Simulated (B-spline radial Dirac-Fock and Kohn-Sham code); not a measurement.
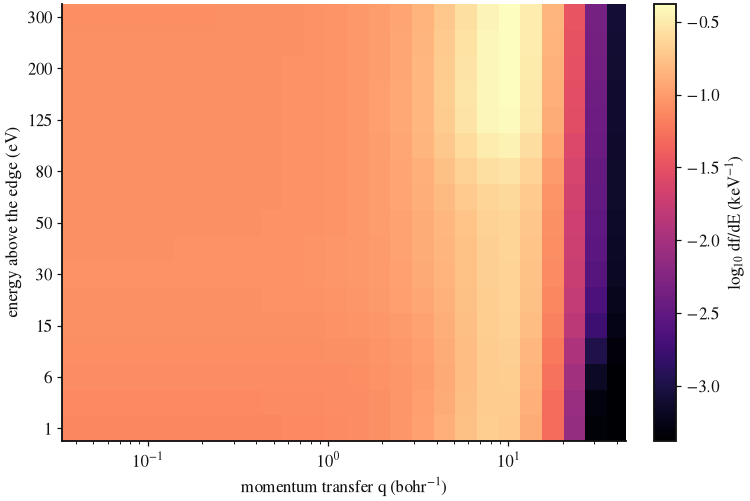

**Figure.** The generalised oscillator strength of one subshell against momentum transfer and energy above the edge (a Bethe surface; one row an energy, not to scale). Species: neutral bohrium, N2 (4p1/2) edge at 2291.1 eV (a computed orbital energy). Level of theory: first Born approximation, a Dirac–Hartree–Slater potential with a Latter tail, continuum alone (no white lines); calculated with a radial B-spline solver.

At 200 eV above the edge the optical limit (small q) is 0.0832 keV⁻¹; the strength rises to 0.417 keV⁻¹ at q ≈ 10 bohr⁻¹ and has dropped to half near q ≈ 16 bohr⁻¹. At 30 eV above the edge the optical limit is 0.0852 keV⁻¹.
